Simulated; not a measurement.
# NaMgF2: what a guessed cell relaxes into

The task: take a trial cell of NaMgF2 to zero force and stress.

Program: an electronic-structure code. Level of theory: DFT PBE, scalar-relativistic, plane waves, PAW. These are calculated values, not measurements.

### 1 The system as given

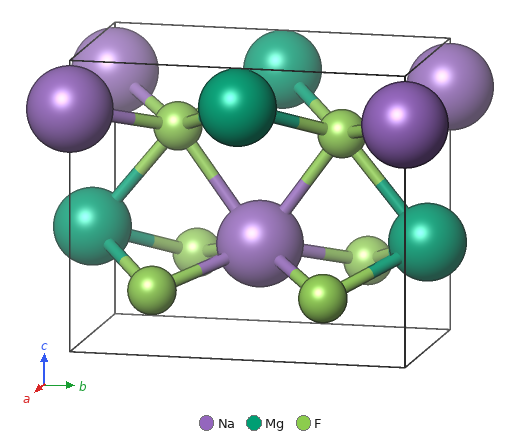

The starting structure, seen slightly off an axis (sodium purple, magnesium teal, fluorine green). Atoms on the faces are drawn again on the opposite ones. The cell drawn here is the conventional one.

Structure file:

```cif
data_structure
_symmetry_space_group_name_H-M 'Imm2'
_symmetry_Int_Tables_number 44
_cell_length_a 2.9015
_cell_length_b 5.1143
_cell_length_c 4.4169
_cell_angle_alpha 90.000
_cell_angle_beta 90.000
_cell_angle_gamma 90.000
_cell_volume 65.54
loop_
_atom_site_label
_atom_site_type_symbol
_atom_site_symmetry_multiplicity
_atom_site_Wyckoff_symbol
_atom_site_fract_x
_atom_site_fract_y
_atom_site_fract_z
_atom_site_occupancy
Na1 Na 2 a 0.00000 0.00000 0.83330 1
Mg1 Mg 2 b 0.50000 0.00000 0.36562 1
F1 F 4 d 0.50000 0.25503 0.72392 1
```

Recipe of the guess: 3-, 6-connected net, the two elements on its two kinds of vertex, guests in its cages (Imm2, No. 44). Lengths come from tabulated atomic sizes and are only a guess.

### 2 The guess as it stands, on a coarse mesh

Input file input.yaml:

```yaml
crystal:
  lattice:
    - [-1.45076231, 2.5571398, 2.20843268]
    - [1.45076231, -2.5571398, 2.20843268]
    - [1.45076231, 2.5571398, -2.20843268]
  atoms:
    - { symbol: Na, position: [0.8333, 0.8333, 0.0] }
    - { symbol: Mg, position: [0.36561842, 0.86561842, 0.5] }
    - { symbol: F, position: [0.97895688, 0.22392347, 0.75503341] }
    - { symbol: F, position: [0.46889005, 0.22392347, 0.24496659] }
basis:
  ecutwfc: 420
kpoints:
  mp_grid: { grid: [8, 8, 8] }
hamiltonian:
  xc: pbe
scf:
  occupations: { method: gaussian, width: 0.1 }
  lower_state_search: "off"
output:
  forces: true
  stress: true
  eigenvalues: true
```

Command:

```
dft run input.yaml --threads 1 --pin off --max-ram 2560MiB --backend cpu --events-out ev --progress --plain --runs-dir out
```

The program printed, shortened:

```text
[...]
SCF converged after 7 iterations
Free energy (F): -5025.916122 eV
[...]
E sigma→0 (E₀):  -5025.914860 eV
Entropy (-TS):   -0.002523 eV (-0.631 meV/atom)
Fermi energy:    16.575769 eV
[...]
--- Forces (eV/Å), atoms counted from 1 ---
  atom   1  Na    -0.00000000     0.00000000     1.36026682
  atom   2  Mg     0.00000000    -0.00000000    -0.49854017
  atom   3  F      0.00000000     0.33285819    -0.43089668
  atom   4  F     -0.00000000    -0.33285819    -0.43089668
[...]
--- Stress (GPa, compression-positive) ---
       80.431747      -0.000000      -0.000000
       -0.000000      89.447596      -0.000000
       -0.000000      -0.000000      83.941034
  P = ⅓ Tr σ = 84.6068 GPa (846.068 kbar)
--- Band table (eV; the first three rows and the last of 95) ---
  k-point 0: bands = ["-63.4593", "-39.8882", "-30.2458", "-30.2435", "-30.1678", "-14.5882", "-13.6119", "-11.8868", "-11.7364", "-11.6038", "3.4981", "3.5000", "4.7618", "5.4898", "5.7623", "5.9874", "12.7193", "17.8527", "22.1189", "22.9519", "25.5007"]
[...]
```

It took 11 s on 1 thread of Arm Neoverse N1, shared host; peak memory 0.34 GiB.

Read-out: pressure 84.6 GPa, largest force 1.36 eV/Å, gap on this mesh none (metal). A cheap, loose relaxation comes first.

### 3 Spin check on a coarse mesh

input.yaml, as its differences from that of step 2:

```diff
@@ -8,4 +8,4 @@
     - { symbol: Mg, position: [0.36561842, 0.86561842, 0.5] }
-    - { symbol: F, position: [0.97895688, 0.22392347, 0.75503341] }
-    - { symbol: F, position: [0.46889005, 0.22392347, 0.24496659] }
+    - { symbol: F, position: [0.97895688, 0.22392347, 0.75503341], spin: 1.0 }
+    - { symbol: F, position: [0.46889005, 0.22392347, 0.24496659], spin: 1.0 }
 basis:
@@ -23 +23,4 @@
   eigenvalues: true
+  populations: true
+magnetization:
+  spin_polarized: true
```

Command:

```
dft run input.yaml --threads 1 --pin off --max-ram 2560MiB --backend cpu --events-out ev --progress --plain --runs-dir out
```

The program printed, shortened:

```text
[...]
SCF converged after 17 iterations
Magnetization: 0.0000 μB (16.5000 up, 16.5000 down)
Absolute magnetization: 0.0000 μB (∫|ρ↑−ρ↓|, with the PAW one-centre terms)
Spin contamination: 0.0000 ħ² per cell (⟨S²⟩ above its minimum at these occupations)
[...]
       -0.000000      89.447387      -0.000000
       -0.000000      -0.000000      83.940754
  P = ⅓ Tr σ = 84.6066 GPa (846.066 kbar)
--- Band table (eV; the first three rows and the last of 190) ---
[... band rows left out ...]
[...]
--- Löwdin populations: 4 sites ---
  site symbol       q [e]    m [muB]
     0     Na      8.4882     0.0000
     1     Mg      8.7231     0.0000
     2      F      7.8032     0.0000
     3      F      7.8032     0.0000
  spilling = 0.005522 (of n_electrons = 33.000000)
```

Wall time 53 s (1 thread of Arm Neoverse N1, shared host); peak memory 0.39 GiB.

By site:

| atom | Löwdin electrons |
| --- | --- |
| Na1 | 8.49 |
| Mg2 | 8.72 |
| F3 | 7.80 |
| F4 | 7.80 |

The Löwdin counts miss 0.18 of the 33 electrons, which the atomic orbitals do not span, so they are no charges.

The same cell is solved with trial moments on F. The largest site moment that stays is 0.00 μB and the cell's total 0.00 μB. The workflow keeps spin only above 0.25 μB on a site, so the next run goes without spin.

(Continued in part 2 of 3.)
